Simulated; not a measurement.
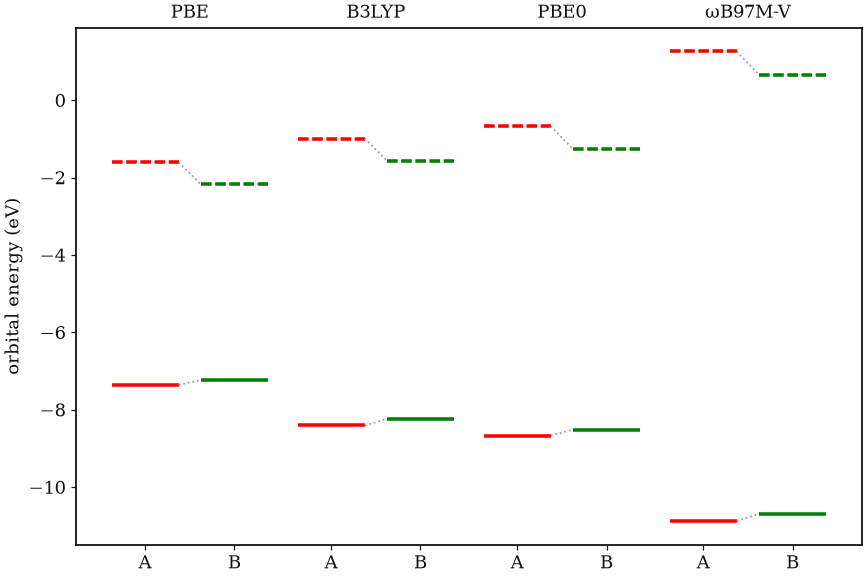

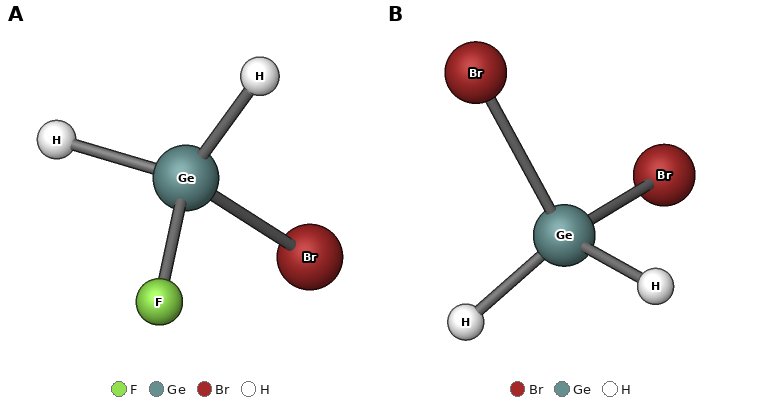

One change: A, GeH₂BrF (SMILES [F][GeH2][Br]), becomes B, GeH₂Br₂ (SMILES [Br][GeH2][Br]). F on Ge is replaced by Br. HOMO (solid) and LUMO (dashed) computed in def2-TZVPP at PBE0-D4/def2-TZVP geometries, both minima by their frequencies, gas phase. Empty levels above zero depend strongly on the basis.

What does the change do to HOMO and LUMO?

Answer. PBE: the HOMO rises by 0.13 eV, the LUMO falls by 0.56 eV, and the separation goes from 5.75 to 5.06 eV. B3LYP: the HOMO rises by 0.17 eV, the LUMO falls by 0.58 eV, and the separation goes from 7.42 to 6.67 eV. PBE0: the HOMO rises by 0.16 eV, the LUMO falls by 0.60 eV, and the separation goes from 8.00 to 7.25 eV. ωB97M-V: the HOMO rises by 0.19 eV, the LUMO falls by 0.60 eV, and the separation goes from 12.14 to 11.35 eV.

Do the functionals agree on the effect?

Answer. They agree on the direction for both levels; the HOMO shift lies between 0.13 and 0.19 eV and the LUMO shift between −0.60 and −0.56 eV, while the separations themselves differ by up to 6.4 eV between functionals.
